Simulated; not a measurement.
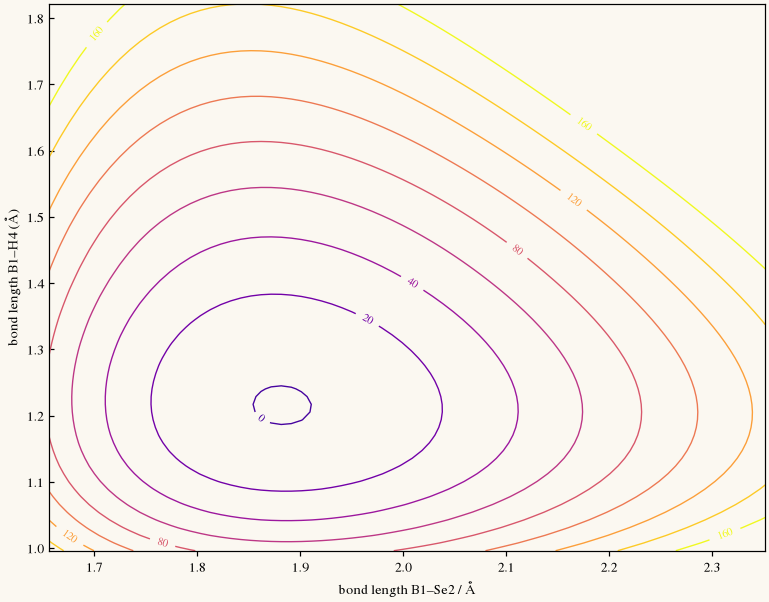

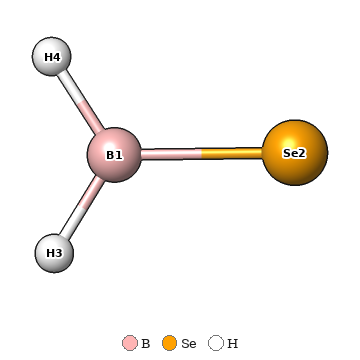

Energy landscape of BH₂Se, SMILES B[Se-], charge −1. Coordinates scanned: (1) bond length B1–Se2; (2) bond length B1–H4. Nothing is relaxed (all other coordinates rigid). Grid: 15 × 15 points. Points are written as (first, second). All energies are given in kJ/mol relative to the lowest grid point. The reference is spin-restricted, which grows unreliable where a bond is stretched far. Method: RKS PBE0-D4/def2-TZVPD.

The picture shows contour lines labelled in kJ/mol (none above 160). Between grid points the surface is interpolated. The second picture is the structure at the lowest point.

Question: Describe this landscape.

Answer: The lowest grid point is at (1.905 Å, 1.232 Å). It is the only kind of minimum in the scanned range. The highest grid point, (2.352 Å, 1.822 Å), lies 289 kJ/mol above the lowest. Round the minimum the two coordinates are nearly uncoupled.

Each point was launched as `dft run input.yaml --threads 1 --pin off --max-ram 2560MiB --backend cpu --events-out ev --progress --plain --runs-dir out`. The whole map (225 points run) took 11 min on 1 thread of Arm Neoverse V1, with other jobs on the host.
